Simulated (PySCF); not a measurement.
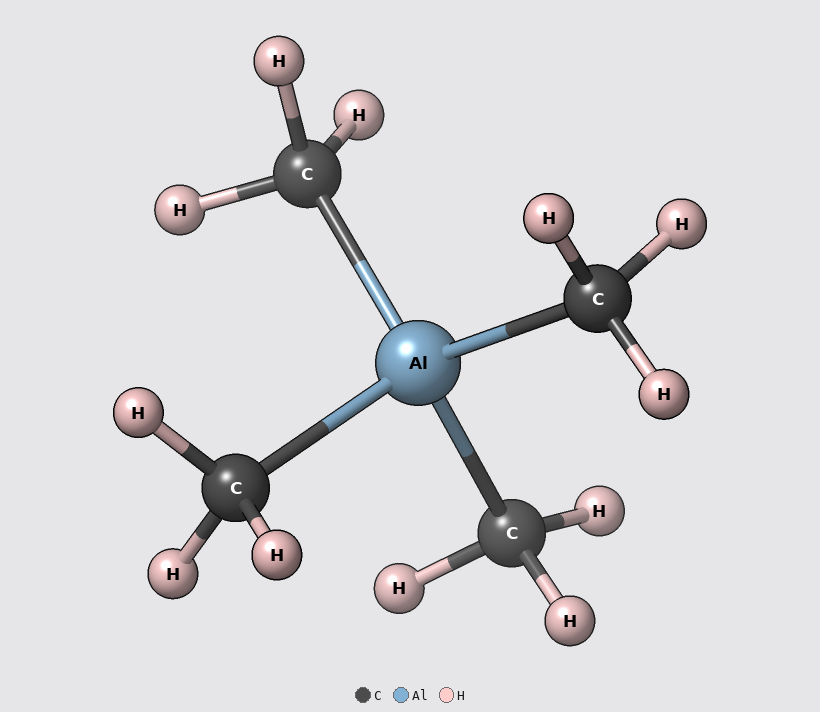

The species has charge −1 and is a spin singlet. Geometry: a frame of a GFN2-xTB molecular-dynamics simulation, not a minimum. Method: PBE0/pcSseg-1, gas phase (PySCF 2.14.0).

What does the calculation give?

The species is C₄H₁₂Al⁻ (`[CH3][Al-]([CH3])([CH3])[CH3]`).
- HOMO energy (Kohn–Sham orbital): −1.89 eV

Run time: the PBE0/pcSseg-1 NMR shielding run behind this (17 atoms in its input) took 37 s of wall time on one thread (processor not recorded).
